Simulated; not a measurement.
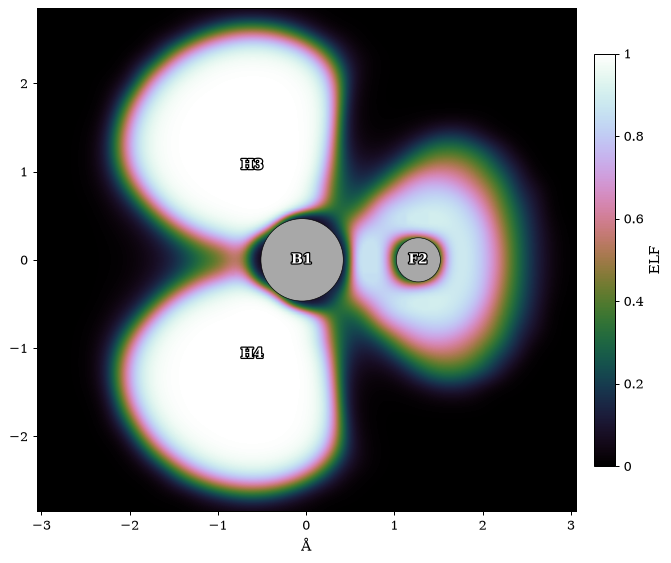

Figure 1: BFH2···H2. ELF on the plane of atoms H3, B1 and H4. Grey discs cover the atomic cores.

These are results of RKS PBE0-D4/def2-SVP, not measurements.

Input

```
crystal:
  periodic: [false, false, false]
  atoms:
    - { symbol: B, position_ang: [-0.002869, 0.251767, 0.069369] }
    - { symbol: F, position_ang: [-0.007663, 0.558611, 1.355729] }
    - { symbol: H, position_ang: [1.063391, 0.182578, -0.494097] }
    - { symbol: H, position_ang: [-1.066188, 0.112907, -0.486195] }
    - { symbol: H, position_ang: [0.070139, -2.066409, 0.652133] }
    - { symbol: H, position_ang: [0.054591, -1.565353, 1.167261] }
basis:
  gaussian: { orbitals: def2-SVP }
hamiltonian:
  xc: pbe0
  dispersion: d4
relax:
  f_tol: 0.03
  max_steps: 50
output:
  orbitals: {}
```

Run with:

```sh
dft run input.yaml --threads 1 --pin off --max-ram 2048MiB --backend cpu --events-out ev --progress --plain --runs-dir out
```

The fields are those of the run's last geometry, not of the input's.

### What does the map show?

- Atoms in the plane: B, F and H.
- B–F (1.32 Å): the ELF peaks at about 0.85 between the atoms, as expected for a shared but strongly polarised pair.
- B–H (1.21 Å): the ELF climbs to about 1 towards the hydrogen, as it does in any bond to H (an ordinary covalent bond to hydrogen).
- The ELF also peaks beside F2, away from the bonds: lone-pair regions.

Cost: the PBE0-D4/def2-SVP relaxation behind this (6 atoms in its input) took 5.8 s of wall time on one thread of AMD EPYC 7R43 (Zen 3), with a peak memory of 0.12 GiB. The host was shared, and the program was a development build.
